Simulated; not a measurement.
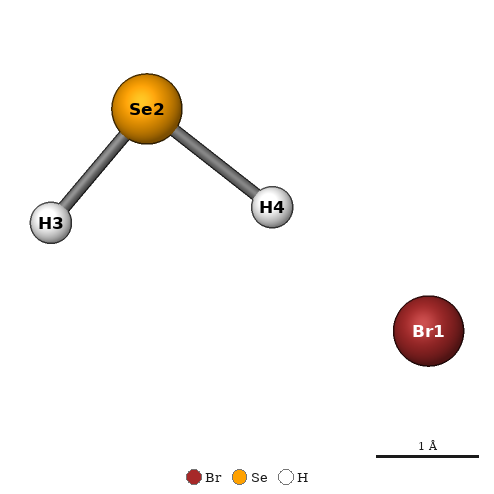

Figure made from data computed with an electronic-structure code.

Atoms carry their numbers in the input. State: charge −1, singlet. Geometry: a pair of rigid molecules at a changed separation.

What are the angles H3–Se2–H4?

| angle | degrees |
| --- | --- |
| H3–Se2–H4 | 92.1 |

Run time: the PBE-D4/def2-TZVPPD run behind this (4 atoms in its input) took 1.4 s on 2 threads (processor not recorded). The program was a development build.
